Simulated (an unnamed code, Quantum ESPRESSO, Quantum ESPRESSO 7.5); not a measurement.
# Pb chain with one bond drawn out by 0.6 Å: ballistic transmission

How well does the junction conduct in the ballistic limit? It is: Pb chain with one bond drawn out by 0.6 Å.

Program: Quantum ESPRESSO 7.5. Level of theory: plane-wave DFT, LDA, GBRV ultrasoft pseudopotentials (cross-check by the unnamed code with PAW datasets). Results are calculated unless marked as measured.

**1. The structure**

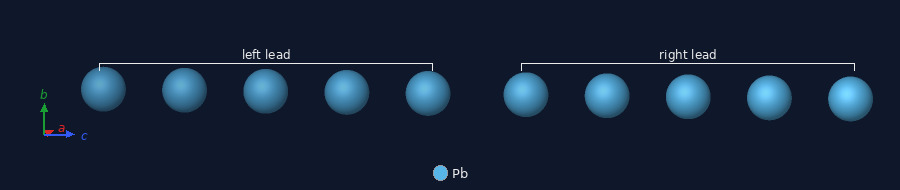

The starting structure, seen from the side, with the c axis across the page (lead blue).

The cell holds 10 atoms: 10 Pb. Its edges and angles: a = 7.500 Å, b = 7.500 Å, c = 29.600 Å, α = 90.0°, β = 90.0°, γ = 90.0°. Regions: left lead, 5 atoms (5 Pb); right lead, 5 atoms (5 Pb). Vacuum lies along a and b. The structure is stacked along c, and the current runs across the ab planes.

**2. Ground state**

One periodic cell holds a stretch of lead, the junction and more lead; the atoms stay as built.

scf.in

```
&control
  prefix = 'scf'
  outdir = './out'
  pseudo_dir = './pseudo'
  calculation = 'scf'
  tprnfor = .true.
/
&system
  ibrav = 0
  nat = 10
  ntyp = 1
  ecutwfc = 34
  ecutrho = 170
  occupations = 'smearing'
  smearing = 'mv'
  degauss = 0.01
/
&electrons
  conv_thr = 1e-07
  mixing_beta = 0.25
  electron_maxstep = 120
  mixing_mode = 'local-TF'
/
ATOMIC_SPECIES
  Pb  207.2000  pb_lda_v1.uspp.F.UPF
CELL_PARAMETERS angstrom
  7.50000000000000 0.00000000000000 0.00000000000000
  0.00000000000000 7.50000000000000 0.00000000000000
  0.00000000000000 0.00000000000000 29.60000000000000
ATOMIC_POSITIONS crystal
  Pb  0.500000000000 0.500000000000 0.000000000000
  Pb  0.500000000000 0.500000000000 0.097972972973
  Pb  0.500000000000 0.500000000000 0.195945945946
  Pb  0.500000000000 0.500000000000 0.293918918919
  Pb  0.500000000000 0.500000000000 0.391891891892
  Pb  0.500000000000 0.500000000000 0.510135135135
  Pb  0.500000000000 0.500000000000 0.608108108108
  Pb  0.500000000000 0.500000000000 0.706081081081
  Pb  0.500000000000 0.500000000000 0.804054054054
  Pb  0.500000000000 0.500000000000 0.902027027027
K_POINTS automatic
  1 1 3 0 0 0
```

Run with:

```sh
$ OMP_NUM_THREADS=1 mpirun -n 4 pw.x -nk 1 -in scf.in > scf.out
```

Output:

```text
Program PWSCF v.7.5 starts
[citation notice left out]

     Parallel version (MPI & OpenMP), running on       4 processor cores
     Number of MPI processes:                 4
     Threads/MPI process:                     1

     MPI processes distributed on     1 nodes
[...]
Current dimensions of program PWSCF are:
     Max number of different atomic species (ntypx) = 10
     Max number of k-points (npk) =  40000
     Max angular momentum in pseudopotentials (lmaxx) =  4
     Message from routine setup:
     using ibrav=0 with symmetry is DISCOURAGED, use correct ibrav instead

     R & G space division:  proc/nbgrp/npool/nimage =       4
     Subspace diagonalization in iterative solution of the eigenvalue problem:
     a serial algorithm will be used

     Parallelization info
     --------------------
     sticks:   dense  smooth     PW     G-vecs:    dense   smooth      PW
     Min         677     544    138               105167    75230    9594
     Max         678     545    139               105188    75243    9605
     Sum        2709    2177    553               420693   300943   38401

     Using Slab Decomposition

     bravais-lattice index     =            0
     lattice parameter (alat)  =      14.1729  a.u.
     unit-cell volume          =   11235.9769 (a.u.)^3
     number of atoms/cell      =           10
     number of atomic types    =            1
     number of electrons       =       140.00
     number of Kohn-Sham states=           84
     kinetic-energy cutoff     =      34.0000  Ry
     charge density cutoff     =     170.0000  Ry
     scf convergence threshold =      1.0E-07
     mixing beta               =       0.2500
     number of iterations used =            8  local-TF  mixing
     Exchange-correlation= SLA  PZ   NOGX NOGC
                           (   1   1   0   0   0   0   0)

     celldm(1)=  14.172946  celldm(2)=   0.000000  celldm(3)=   0.000000
     celldm(4)=   0.000000  celldm(5)=   0.000000  celldm(6)=   0.000000

     crystal axes: (cart. coord. in units of alat)
               a(1) = (   1.000000   0.000000   0.000000 )
               a(2) = (   0.000000   1.000000   0.000000 )
               a(3) = (   0.000000   0.000000   3.946667 )

     reciprocal axes: (cart. coord. in units 2 pi/alat)
               b(1) = (  1.000000  0.000000  0.000000 )
               b(2) = (  0.000000  1.000000  0.000000 )
               b(3) = (  0.000000  0.000000  0.253378 )

     PseudoPot. # 1 for Pb read from file:
     ./pseudo/pb_lda_v1.uspp.F.UPF
     Pseudo is Ultrasoft + core correction, Zval = 14.0
     Generated by new atomic code, or converted to UPF format
     Using radial grid of  899 points,  6 beta functions with:
                l(1) =   0
                l(2) =   0
                l(3) =   1
                l(4) =   1
                l(5) =   2
                l(6) =   2
     Q(r) pseudized with  6 coefficients,  rinner =    1.000   1.000   1.000
                                                       1.000   1.000

     atomic species   valence    mass     pseudopotential
     Pb               14.00   207.20000     Pb( 1.00)

      8 Sym. Ops. (no inversion) found

   Cartesian axes

     site n.     atom                  positions (alat units)
         1        Pb     tau(   1) = (   0.5000000   0.5000000   0.0000000  )
         2        Pb     tau(   2) = (   0.5000000   0.5000000   0.3866667  )
         3        Pb     tau(   3) = (   0.5000000   0.5000000   0.7733333  )
         4        Pb     tau(   4) = (   0.5000000   0.5000000   1.1600000  )
         5        Pb     tau(   5) = (   0.5000000   0.5000000   1.5466667  )
         6        Pb     tau(   6) = (   0.5000000   0.5000000   2.0133333  )
         7        Pb     tau(   7) = (   0.5000000   0.5000000   2.4000000  )
         8        Pb     tau(   8) = (   0.5000000   0.5000000   2.7866667  )
         9        Pb     tau(   9) = (   0.5000000   0.5000000   3.1733333  )
        10        Pb     tau(  10) = (   0.5000000   0.5000000   3.5600000  )

     number of k points=     2  Marzari-Vanderbilt smearing, width (Ry)=  0.0100
                       cart. coord. in units 2pi/alat
        k(    1) = (   0.0000000   0.0000000   0.0000000), wk =   0.6666667
        k(    2) = (   0.0000000   0.0000000   0.0844595), wk =   1.3333333

     Dense  grid:   420693 G-vectors     FFT dimensions: (  60,  60, 240)

     Smooth grid:   300943 G-vectors     FFT dimensions: (  54,  54, 216)

     Estimated max dynamical RAM per process >     465.62 MB

     Estimated total dynamical RAM >       1.82 GB

     Check: negative core charge=   -0.000002

     Initial potential from superposition of free atoms

     starting charge     139.9821, renormalised to     140.0000

     negative rho (up, down):  1.586E-01 0.000E+00
     Starting wfcs are   90 randomized atomic wfcs

     total cpu time spent up to now is        1.7 secs

     per-process dynamical memory:   125.8 Mb

     Self-consistent Calculation

     iteration #  1     ecut=    34.00 Ry     beta= 0.25
     Davidson diagonalization with overlap
     ethr =  1.00E-02,  avg # of iterations =  2.0

     Threshold (ethr) on eigenvalues was too large:
     Diagonalizing with lowered threshold

     Davidson diagonalization with overlap
     ethr =  1.75E-04,  avg # of iterations =  3.0

     negative rho (up, down):  1.588E-01 0.000E+00

     total cpu time spent up to now is        9.3 secs

     total energy              =   -1639.06776614 Ry
     estimated scf accuracy    <       0.27717004 Ry

     iteration #  2     ecut=    34.00 Ry     beta= 0.25
[...]
negative rho (up, down):  1.613E-01 0.000E+00

[...]
total energy              =   -1639.03121402 Ry
     estimated scf accuracy    <       0.15705553 Ry

     iteration #  3     ecut=    34.00 Ry     beta= 0.25
[...]
negative rho (up, down):  1.623E-01 0.000E+00

[...]
total energy              =   -1639.03378149 Ry
     estimated scf accuracy    <       0.02511567 Ry

     iteration #  4     ecut=    34.00 Ry     beta= 0.25
[...]
negative rho (up, down):  1.638E-01 0.000E+00

[...]
total energy              =   -1639.03037481 Ry
     estimated scf accuracy    <       0.03067802 Ry

     iteration #  5     ecut=    34.00 Ry     beta= 0.25
[...]
negative rho (up, down):  1.639E-01 0.000E+00

[...]
total energy              =   -1639.03172446 Ry
     estimated scf accuracy    <       0.00309628 Ry

     iteration #  6     ecut=    34.00 Ry     beta= 0.25
[...]
negative rho (up, down):  1.646E-01 0.000E+00

[...]
total energy              =   -1639.03201744 Ry
     estimated scf accuracy    <       0.00238044 Ry

     iteration #  7     ecut=    34.00 Ry     beta= 0.25
[...]
negative rho (up, down):  1.661E-01 0.000E+00

[...]
total energy              =   -1639.03221348 Ry
     estimated scf accuracy    <       0.00040950 Ry

     iteration #  8     ecut=    34.00 Ry     beta= 0.25
[...]
negative rho (up, down):  1.672E-01 0.000E+00

[...]
total energy              =   -1639.03233946 Ry
     estimated scf accuracy    <       0.00003903 Ry

     iteration #  9     ecut=    34.00 Ry     beta= 0.25
[...]
negative rho (up, down):  1.676E-01 0.000E+00

[...]
total energy              =   -1639.03237820 Ry
     estimated scf accuracy    <       0.00000690 Ry

     iteration # 10     ecut=    34.00 Ry     beta= 0.25
[...]
negative rho (up, down):  1.679E-01 0.000E+00

[...]
total energy              =   -1639.03238051 Ry
     estimated scf accuracy    <       0.00000393 Ry

     iteration # 11     ecut=    34.00 Ry     beta= 0.25
[...]
negative rho (up, down):  1.680E-01 0.000E+00

[...]
total energy              =   -1639.03238106 Ry
     estimated scf accuracy    <       0.00000061 Ry

     iteration # 12     ecut=    34.00 Ry     beta= 0.25
[...]
negative rho (up, down):  1.680E-01 0.000E+00

[...]
End of self-consistent calculation

          k = 0.0000 0.0000 0.0000 ( 37623 PWs)   bands (ev):

   -18.9008 -18.8188 -18.7169 -18.5688 -18.4828 -18.4730 -18.4730 -18.4659
   -18.4653 -18.4616 -18.4611 -18.4461 -18.4461 -18.4411 -18.4411 -18.3961
   -18.3961 -18.3269 -18.3269 -18.3105 -18.3101 -18.3099 -18.3095 -18.2833
   -18.2827 -18.2798 -18.2793 -18.2699 -18.2551 -18.2546 -18.2412 -18.2412
   -18.2313 -18.2307 -18.1554 -18.1554 -18.1228 -18.1228 -18.1222 -18.1222
   -18.1085 -18.0535 -18.0535 -18.0070 -18.0070 -17.9979 -17.9979 -17.9080
   -17.8276 -17.7695 -11.0465 -10.9111 -10.7639 -10.4120 -10.2331  -9.5818
    -9.2512  -8.3493  -8.0077  -7.3220  -3.7421  -2.5818  -2.3197  -2.1727
    -2.1727  -1.9987  -1.9987  -1.8918  -1.8918  -1.4249  -1.4249  -1.3016
    -1.3016  -0.5698  -0.5698  -0.3452  -0.3452  -0.0612   0.2259   0.4886
     0.4886   0.7100   0.7100   1.2220

          k = 0.0000 0.0000 0.0845 ( 37648 PWs)   bands (ev):

   -18.8986 -18.8282 -18.6912 -18.6105 -18.4697 -18.4697 -18.4659 -18.4653
   -18.4616 -18.4611 -18.4593 -18.4593 -18.4465 -18.4240 -18.4240 -18.4052
   -18.4052 -18.3239 -18.3239 -18.3105 -18.3101 -18.3099 -18.3095 -18.2922
   -18.2833 -18.2827 -18.2798 -18.2793 -18.2551 -18.2546 -18.2430 -18.2430
   -18.2313 -18.2307 -18.1544 -18.1544 -18.1228 -18.1228 -18.1222 -18.1222
   -18.0941 -18.0543 -18.0543 -18.0051 -18.0051 -17.9993 -17.9993 -17.9195
   -17.8180 -17.7730 -11.0411 -10.9351 -10.7074 -10.5179 -10.1022  -9.7373
    -9.0713  -8.5608  -7.8065  -7.4048  -3.5905  -3.0840  -2.1600  -2.1600
    -2.0546  -2.0546  -1.7907  -1.7907  -1.6906  -1.5907  -1.5907  -1.1110
    -1.1110  -0.8195  -0.7753  -0.7753  -0.1299  -0.1299   0.2778   0.2778
     0.8838   0.8839   1.0172   1.1650

     the Fermi energy is    -1.5461 ev

!    total energy              =   -1639.03238139 Ry
     estimated scf accuracy    <       0.00000008 Ry
     smearing contrib. (-TS)   =       0.00137416 Ry
     internal energy E=F+TS    =   -1639.03375555 Ry

     The total energy is F=E-TS. E is the sum of the following terms:
     one-electron contribution =   -1417.43994239 Ry
     hartree contribution      =     752.01252536 Ry
     xc contribution           =    -629.75291591 Ry
     ewald contribution        =    -343.85342260 Ry

     convergence has been achieved in  12 iterations

     negative rho (up, down):  1.680E-01 0.000E+00

     Forces acting on atoms (cartesian axes, Ry/au):

     atom    1 type  1   force =     0.00000000    0.00000000   -0.00301228
     atom    2 type  1   force =     0.00000000    0.00000000   -0.00552476
     atom    3 type  1   force =     0.00000000    0.00000000    0.01025776
     atom    4 type  1   force =     0.00000000    0.00000000    0.00448744
     atom    5 type  1   force =     0.00000000    0.00000000    0.00831678
     atom    6 type  1   force =     0.00000000    0.00000000   -0.00828522
     atom    7 type  1   force =     0.00000000    0.00000000   -0.00446707
     atom    8 type  1   force =     0.00000000    0.00000000   -0.01029435
     atom    9 type  1   force =     0.00000000    0.00000000    0.00552752
     atom   10 type  1   force =     0.00000000    0.00000000    0.00299418

     Total force =     0.021638     Total SCF correction =     0.000555

[...]
=------------------------------------------------------------------------------=
   JOB DONE.
=------------------------------------------------------------------------------=
```

The job ended after 61 s (4 MPI ranks of Arm Neoverse V2, shared host; peak memory 1.5 GiB; 4 min of CPU time).

Read from the output:

```
free energy  : -22300.1716 eV
Fermi energy : -1.546 eV
```

The program's own clock; routines nest. Time by routine:

```
     routine  wall time (s)  calls
       PWSCF          60.05      1
   electrons           57.4      1
     c_bands          39.27     13
     cegterg          38.54     26
       h_psi          24.84    128
        fftw          20.97  13016
    vloc_psi          18.64    128
    sum_band           9.24     13
     mix_rho           5.13     13
      calbec           4.53    162
        newd           3.85     13
        ffts           3.26   1379
h_psi:calbec           2.99    128
  add_vuspsi           2.99    128
```

The run needed 12 iterations to bring the estimated error under 1e-07 Ry; the largest force on any atom, held or free, is 0.26 eV/Å.

(Part 1 of 4 ends here.)

[Logs are printed without paths, hosts, clocks, repeated set-up lines and the standing remarks that a program may print on its own settings, such as how far it seeks lower states.]

[Hosts, paths, dates, database ids (printed as entryN), source tags and the programs' standing remarks are cut or masked in the printed files.]

[Maps of the electrostatic potential energy from the unnamed code leave out the sawtooth potential of an applied field or a dipole correction, so their vacuum need not be flat; planar profiles and work functions include it.]
